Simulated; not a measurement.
# Heat capacity of CaSe from its phonons

A single layer of CaSe with a square cell, 3.1 Å from its lowest to its highest nuclei; a = 4.065 Å in the plane. The phonons behind the curve were computed with PBEsol by density-functional perturbation theory on 4 × 4 × 1 wavevectors (a plane-wave cutoff of 420 eV and 8 × 8 × 1 k-points).

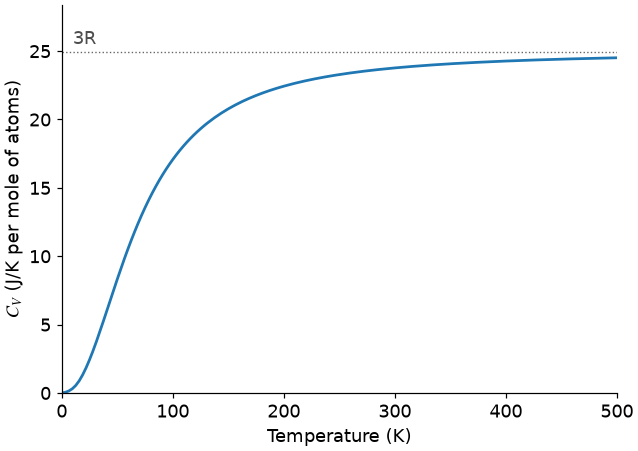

At 300 K the heat capacity is 23.7 J/K per mole of atoms, 95 % of the classical 3R = 24.9. It passes half of the classical value at 69 K. The highest phonon frequency is 269 cm⁻¹, which corresponds to 387 K: far below that temperature the stiffest modes are hardly excited. All of this is harmonic, at constant volume.

Run time: 14 min on 4 threads of Arm Neoverse V2, shared host (DFPT phonons, PBEsol, CaSe, 4 atoms, k-mesh 8×8×1, cutoff 420 eV, q-mesh 4×4×1).
